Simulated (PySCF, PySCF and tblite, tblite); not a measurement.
# C₇H₆BF₃O₂: telling isomers apart by computed NMR, part 4 of 4

PySCF and tblite. Atoms count from 0. Earlier steps stand in the parts before.

### Step 15. Single-point energy, isomer A, conformer 1: OPBE/6-31G*

The job: settings as JSON, then the geometry in Å.

```
{"job": {"xc": "OPBE", "basis": "6-31G*", "kind": "sp"}, "charge": 0, "multiplicity": 1}
O     -3.471700     0.683900     0.987500
B     -2.687700    -0.331200     0.303700
O     -3.338100    -1.523400    -0.224800
C     -1.121000    -0.165000     0.179900
C     -0.483200     0.960400     0.719100
C      0.899000     1.106700     0.596800
C      1.678300     0.114800    -0.025000
C      3.171900     0.297000    -0.181900
F      3.693300     1.023600     0.865500
F      3.802300    -0.935400    -0.212400
F      3.411400     0.958500    -1.372200
C      1.027900    -1.013400    -0.566300
C     -0.359500    -1.154400    -0.445900
H     -3.735600     1.316600     0.267200
H     -3.586900    -1.263100    -1.155600
H     -1.054500     1.742800     1.215100
H      1.371900     2.003300     0.999900
H      1.597100    -1.780400    -1.084500
H     -0.824600    -2.032200    -0.873500
```

Output:

```text
coarse grid: 17840 points
cycle   1  E = -744.6168357807  dE =  1.769e+00  |g| = 1.351e+00  |ddm| = 4.586e+00
cycle   2  E = -743.6252863674  dE =  9.915e-01  |g| = 2.657e+00  |ddm| = 3.237e+00
cycle   3  E = -744.9492800748  dE = -1.324e+00  |g| = 2.433e-01  |ddm| = 2.422e+00
cycle   4  E = -744.9594075091  dE = -1.013e-02  |g| = 1.608e-01  |ddm| = 4.423e-01
cycle   5  E = -744.9654261944  dE = -6.019e-03  |g| = 7.008e-02  |ddm| = 2.189e-01
cycle   6  E = -744.9667320625  dE = -1.306e-03  |g| = 1.821e-02  |ddm| = 9.030e-02
cycle   7  E = -744.9668171576  dE = -8.510e-05  |g| = 3.704e-03  |ddm| = 2.100e-02
cycle   8  E = -744.9668199192  dE = -2.762e-06  |g| = 1.472e-03  |ddm| = 4.060e-03
final grid: 179128 points
cycle   9  E = -744.8732382308  dE = -1.322e-04  |g| = 2.616e-02  |ddm| = 7.119e-02
cycle  10  E = -744.8729195099  dE =  3.187e-04  |g| = 4.749e-02  |ddm| = 6.753e-02
cycle  11  E = -744.8733780166  dE = -4.585e-04  |g| = 4.207e-03  |ddm| = 4.485e-02
cycle  12  E = -744.8733812294  dE = -3.213e-06  |g| = 1.867e-03  |ddm| = 5.661e-03
cycle  13  E = -744.8733822597  dE = -1.030e-06  |g| = 4.062e-04  |ddm| = 2.409e-03
cycle  14  E = -744.8733822991  dE = -3.941e-08  |g| = 1.245e-04  |ddm| = 4.411e-04
cycle  15  E = -744.8733823028  dE = -3.747e-09  |g| = 2.530e-05  |ddm| = 1.376e-04
cycle  16  E = -744.8733823029  dE = -1.125e-10  |g| = 1.169e-05  |ddm| = 3.358e-05
converged SCF energy = -744.8733823029
```

Run time: 41 s. Hardware: 1 thread of Intel Xeon Platinum 8488C, shared host; peak memory 0.54 GiB.

Key values: HOMO -6.50 eV, LUMO -2.47 eV; dipole 3.12 D.

The input is unsound on purpose (geometries not relaxed beyond the force field), so these values are not to be used.

### Step 16. Boltzmann average, isomer A: properties at LDA/6-31G* (faulty)

The job: settings as JSON, then the geometry in Å.

```
{"job": {"study": "conf", "smiles": "OB(O)c1ccc(C(F)(F)F)cc1", "search": {"seed": 2223, "n_embed": 150, "ff_keep": 22, "window": 2.5, "nmax": 4, "temps": [250, 298.15, 350], "t_ref": 298.15, "order": 0.0005}, "level": {"nmr": {"xc": "LDA", "basis": "6-31G*"}, "sp": {"xc": "OPBE", "basis": "6-31G*"}, "alter": {"geometry": "force_field"}, "change": "geometries not relaxed beyond the force field"}, "kind": "conf"}, "charge": 0, "multiplicity": 1}
O     -3.471700     0.683900     0.987500
B     -2.687700    -0.331200     0.303700
O     -3.338100    -1.523400    -0.224800
C     -1.121000    -0.165000     0.179900
C     -0.483200     0.960400     0.719100
C      0.899000     1.106700     0.596800
C      1.678300     0.114800    -0.025000
C      3.171900     0.297000    -0.181900
F      3.693300     1.023600     0.865500
F      3.802300    -0.935400    -0.212400
F      3.411400     0.958500    -1.372200
C      1.027900    -1.013400    -0.566300
C     -0.359500    -1.154400    -0.445900
H     -3.735600     1.316600     0.267200
H     -3.586900    -1.263100    -1.155600
H     -1.054500     1.742800     1.215100
H      1.371900     2.003300     0.999900
H      1.597100    -1.780400    -1.084500
H     -0.824600    -2.032200    -0.873500
```

Output:

```text
conformer  sym    E(xTB)   E(DFT)   G(298.15 K)  weight  dipole/D
    1     Cs      0.000    0.000    0.000   1.0000    3.116

mean shielding (ppm) by class
class atoms           250 K   298.15 K      350 K
  0 O  0,2          217.573    217.573    217.573
  1 B  1             63.061     63.061     63.061
  2 C  3             63.471     63.471     63.471
  3 C  4,12          58.883     58.883     58.883
  4 C  5,11           68.48      68.48      68.48
  5 C  6             56.228     56.228     56.228
  6 C  7             50.403     50.403     50.403
  7 F  8,9,10       232.066    232.066    232.066
  8 H  13,14         30.032     30.032     30.032
  9 H  15,18         23.313     23.313     23.313
 10 H  16,17         23.984     23.984     23.984
```

The input of this level is altered on purpose: geometries not relaxed beyond the force field. Its averages are a test of that setting.

Against the first level, at 298 K (shieldings, ppm; largest changes first):

```
      atoms  B3LYP/6-31G*  LDA/6-31G* (faulty)  change
F8, F9, F10         269.5                232.1   -37.5
         B1          88.3                 63.1   -25.3
     O0, O2         233.6                217.6   -16.0
         C7          65.1                 50.4   -14.7
         C6          64.4                 56.2    -8.2
    C5, C11          73.9                 68.5    -5.4
    C4, C12          63.9                 58.9    -5.0
   H15, H18         24.37                23.31   -1.05
   H16, H17         24.91                23.98   -0.93
   H13, H14         29.37                30.03   +0.66
```

Weights: from B3LYP/6-31G* energies 1: 100 %; from OPBE/6-31G* energies 1: 100 % (with a dispersion term where the level has one and the same thermal terms, so they don't follow from the SCF energies alone).

### Step 17. The test of assignment

The job: settings as JSON, then the geometry in Å.

```
{"job": {"study": "set", "relation": "regioisomers", "members": [{"smiles": "[OH:1][B:2]([OH:3])[c:4]1[cH:5][cH:6][c:7]([C:8]([F:9])([F:10])[F:11])[cH:12][cH:13]1"}, {"smiles": "[OH:1][B:2]([OH:3])[c:4]1[cH:5][cH:6][cH:7][c:8]([C:9]([F:10])([F:11])[F:12])[cH:13]1"}, {"smiles": "[OH:1][B:2]([OH:3])[c:4]1[cH:5][cH:6][cH:7][cH:8][c:9]1[C:10]([F:11])([F:12])[F:13]"}], "charge": 0, "search": {"seed": 2223, "n_embed": 150, "ff_keep": 22, "window": 2.5, "nmax": 4, "temps": [250, 298.15, 350], "t_ref": 298.15, "order": 0.0005}, "level": {"nmr": {"xc": "B3LYP", "basis": "6-31G*"}}, "dp4": {"C": [1.5, 10], "H": [0.15, 10]}, "second_levels": [{"nmr": {"xc": "LDA", "basis": "6-31G*"}, "wide": true, "sp": {"xc": "OPBE", "basis": "6-31G*"}, "alter": {"geometry": "GFN1-xTB"}, "change": "LDA/6-31G*; energies OPBE/6-31G*; GFN1-xTB geometries"}, {"nmr": {"xc": "LDA", "basis": "6-31G*"}, "sp": {"xc": "OPBE", "basis": "6-31G*"}, "alter": {"geometry": "force_field"}, "bad": "geometries not relaxed beyond the force field", "change": "geometries not relaxed beyond the force field"}], "kind": "set"}, "charge": 0, "multiplicity": 1}
O     -3.344928     0.806846     0.651641
B     -2.647952    -0.193544     0.063763
O     -3.217662    -1.283866    -0.500947
C     -1.070360    -0.081648     0.033760
C     -0.418280     1.015345     0.596390
C      0.959246     1.122140     0.571108
C      1.709879     0.115700    -0.022474
C      3.204249     0.241441    -0.089628
F      3.721315     0.935558     0.937147
F      3.832896    -0.945255    -0.098201
F      3.608206     0.881072    -1.208263
C      1.085177    -0.986279    -0.591776
C     -0.293219    -1.077334    -0.557660
H     -4.300046     0.734158     0.667164
H     -4.173326    -1.347476    -0.480451
H     -1.010340     1.790711     1.056289
H      1.454918     1.974466     1.010793
H      1.678280    -1.762899    -1.050529
H     -0.787858    -1.929887    -0.995587
```

Output:

```text
isomer  G rel   conformers  SMILES
A     0.628      1   OB(O)c1ccc(C(F)(F)F)cc1
B     0.000      1   OB(O)c1cccc(C(F)(F)F)c1
C     3.990      1   OB(O)c1ccccc1C(F)(F)F

signals of isomer A at the second level: probabilities [0.99965, 0.00035, 0.0]

signals of isomer A at the second level: probabilities [0.0, 0.9965, 0.00349]
```

The 3 candidates (regioisomers), with energies and dipoles from their ensembles above, at 298 K; shieldings at B3LYP/6-31G*:

```
isomer                   SMILES  conformers    ΔE    ΔG  μ rms (D)
     A  OB(O)c1ccc(C(F)(F)F)cc1           1  0.20  0.63       5.65
     B  OB(O)c1cccc(C(F)(F)F)c1           1  0.00  0.00       4.89
     C    OB(O)c1ccccc1C(F)(F)F           1  3.46  3.99       2.83
```

Energies in kcal/mol.

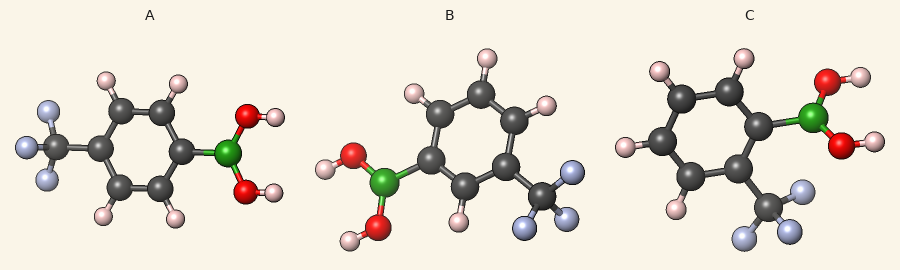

The leading conformer of each candidate.

The signals of isomer A, computed at a second level (LDA/6-31G* on GFN1-xTB geometries), stand in for a spectrum. The test takes 7 C values, 4 H values (hydrogens on carbon alone). Each candidate's shieldings are matched to them as sorted lists by a straight-line fit, or by a shift alone where signals are few or close (slope 1; a small slope inflates the errors), and the errors are weighed by Student-t tails (C: width 1.5 ppm, H: width 0.15 ppm).

| candidate | C slope | C mean error | C largest | H slope | H mean error | H largest | P(C) | P(H) | P(all) |
| --- | --- | --- | --- | --- | --- | --- | --- | --- | --- |
| A | 0.95 | 0.3 | 0.7 | 0.87 | 0.00 | 0.00 | 99.7 | 81.5 | 100.0 |
| B | 0.69 | 1.3 | 3.2 | 1.17 | 0.09 | 0.11 | 0.3 | 9.3 | 0.0 |
| C | 0.69 | 2.2 | 5.1 | 0.26 | 0.09 | 0.10 | 0.0 | 9.2 | 0.0 |

Errors in ppm, probabilities in per cent.

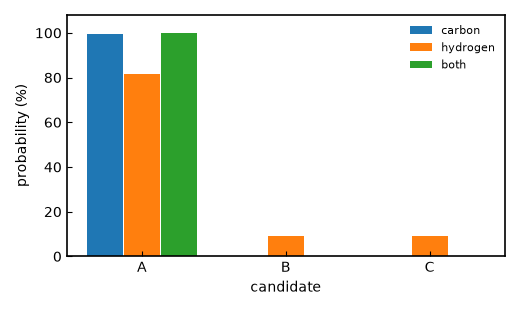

Probabilities for the signals of isomer A.

The signals of isomer A, computed at a second level (LDA/6-31G* on force-field geometries), stand in for a spectrum. The test takes 7 C values, 4 H values (hydrogens on carbon alone). Each candidate's shieldings are matched to them as sorted lists by a straight-line fit, or by a shift alone where signals are few or close (slope 1; a small slope inflates the errors), and the errors are weighed by Student-t tails (C: width 1.5 ppm, H: width 0.15 ppm). That second level is unsound on purpose: geometries not relaxed beyond the force field.

| candidate | C slope | C mean error | C largest | H slope | H mean error | H largest | P(C) | P(H) | P(all) |
| --- | --- | --- | --- | --- | --- | --- | --- | --- | --- |
| A | 0.62 | 3.3 | 5.8 | 0.81 | 0.00 | 0.00 | 0.0 | 84.1 | 0.0 |
| B | 0.54 | 1.2 | 2.5 | 1.09 | 0.09 | 0.11 | 99.6 | 8.0 | 99.7 |
| C | 0.57 | 2.1 | 3.4 | 0.25 | 0.09 | 0.11 | 0.4 | 7.9 | 0.3 |

Errors in ppm, probabilities in per cent.

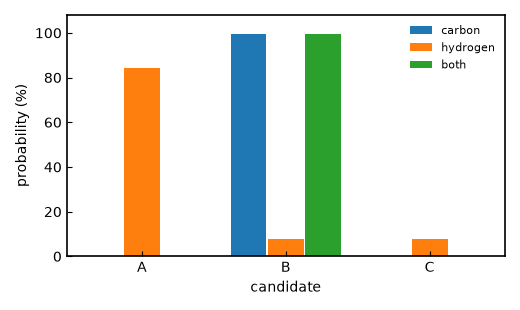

Probabilities for the signals of isomer A.

### Step 18. Summary of results

What follows sums up all 4 parts.

```
                                                          quantity                                                 value
                                              conformers, isomer A  1; the first in weight is no. 1 (Cs), 100 % at 298 K
                                 root-mean-square dipole, isomer A                                                5.65 D
                      averaged ¹³C shifts, isomer A (B3LYP/6-31G*)                 128.4, 128.1, 127.5, 126.8, 118.0 ppm
                       averaged ¹H shifts, isomer A (B3LYP/6-31G*)                                  8.14, 7.59, 3.14 ppm
                      averaged ¹⁹F shifts, isomer A (B3LYP/6-31G*)                                             -81.6 ppm
                                              conformers, isomer B  1; the first in weight is no. 1 (C1), 100 % at 298 K
                                 root-mean-square dipole, isomer B                                                4.89 D
                      averaged ¹³C shifts, isomer B (B3LYP/6-31G*)   130.2, 126.9, 126.9, 126.1, 124.7, 121.1, 119.5 ppm
                       averaged ¹H shifts, isomer B (B3LYP/6-31G*)                      8.34, 8.19, 7.65, 7.40, 3.14 ppm
                      averaged ¹⁹F shifts, isomer B (B3LYP/6-31G*)                                             -81.6 ppm
                                              conformers, isomer C  1; the first in weight is no. 1 (C1), 100 % at 298 K
                                 root-mean-square dipole, isomer C                                                2.83 D
                      averaged ¹³C shifts, isomer C (B3LYP/6-31G*)   128.6, 128.5, 127.3, 125.0, 121.8, 120.5, 118.9 ppm
                       averaged ¹H shifts, isomer C (B3LYP/6-31G*)                      7.61, 7.56, 7.44, 7.40, 3.35 ppm
                      averaged ¹⁹F shifts, isomer C (B3LYP/6-31G*)                                             -78.2 ppm
                                             lowest in free energy                                              isomer B
                  signals of A (LDA/6-31G* on GFN1-xTB geometries)                                     best fit A, 100 %
signals of A (LDA/6-31G* on force-field geometries), unsound level                                     best fit B, 100 %
```

The search found one conformer for isomer A in the window, so the averages are its own values. Protons on O, N, S or Se exchange and bind to solvent, so their values hold for the lone molecule only. The search found one conformer for isomer B in the window, so the averages are its own values. The search found one conformer for isomer C in the window, so the averages are its own values. Going from B3LYP/6-31G* to LDA/6-31G* moves F8 of isomer A most, by 13.0 ppm of raw shielding (the geometries differ too). The level with a deliberate fault (geometries not relaxed beyond the force field) differs from the sound values by up to 37.5 ppm; the change from B3LYP/6-31G* to LDA/6-31G* (faulty) is part of that gap. The test names the right isomer, A, with 100 %. The test prefers B (100 %) although the signals are those of A on the faulty level. Carbon and hydrogen point to different candidates. The stand-in spectrum is computed, so it shares conformers and some errors with the candidates; a measured one would test harder.
